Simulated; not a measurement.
The system is PtSe2 monolayer (1T).

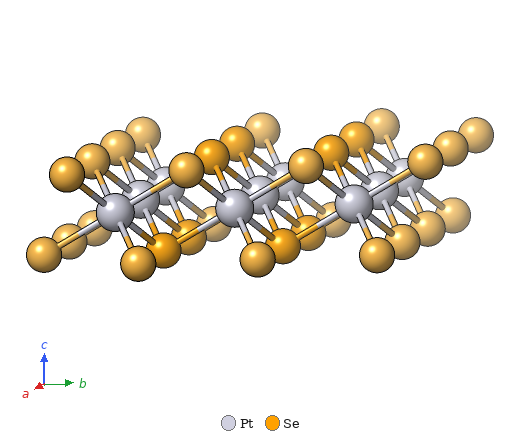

The structure (platinum light grey, selenium orange). 2×2×1 cells are drawn. Some periodic images of atoms are drawn too.

The cell holds 3 atoms: 1 Pt and 2 Se. Its edges and angles: a = 3.700 Å, b = 3.700 Å, c = 29.927 Å, α = 90.0°, β = 90.0°, γ = 120.0°. It derives from PtSe2. Vacuum lies along c.

```xyz
3
Lattice="3.7003 0.0000 0.0000 -1.8501 3.2045 0.0000 0.0000 0.0000 29.9272" Properties=species:S:1:pos:R:3
Pt    0.0000    0.0000   10.0000
Se    0.0000    2.1363   11.2954
Se    1.8501    1.0682    8.7046
```

Computed with an electronic-structure code: DFT PBEsol, scalar-relativistic, plane waves, PAW; PAW set soft_1. Settings: cutoff 420 eV, 12×12×1 k-mesh, fixed occupations, PAW set soft 1. Values taken over the cell's volume include its vacuum. Dielectric tensors refer to the cell with its vacuum. Spin-orbit coupling is left out, which can matter for the heavy elements here. The PAW files were made for PBE and serve the other functionals too. The starting cell was built on a prototype and not taken from a measurement.

Question: Predict the Born charge (rows field, columns displacement).

Neutrality makes the Born charges add up to zero. The most electronegative element, Se, alone carries negative charge. Symmetry leaves 2 kinds of site among the 3 atoms, and equivalent atoms share their principal values. Mean Born charge (rows field, columns displacement): Pt1 1.42, Se2 -0.71 e.

Born charge (rows field, columns displacement) (e), principal values of the symmetric part by kind of site:

```tsv
atom	atoms with these values	low	middle	high	mean
Pt1	1	-0.02	2.14	2.14	1.42
Se2	2	-1.07	-1.07	0.01	-0.71
```

In full for Se2:

```
-1.07  0.00  0.00
 0.00 -1.07  0.00
 0.00  0.00  0.01
```

Run time: 22 min on 4 threads of Arm Neoverse V1, shared host (DFPT phonons and Raman tensors, PBEsol, PtSe2, 3 atoms, k-mesh 12×12×1, cutoff 420 eV).

[Logs are printed without paths, hosts, clocks, repeated set-up lines and the standing remarks that a program may print on its own settings, such as how far it seeks lower states.]

[Hosts, paths, dates, database ids (printed as entryN), source tags and the programs' standing remarks are cut or masked in the printed files.]
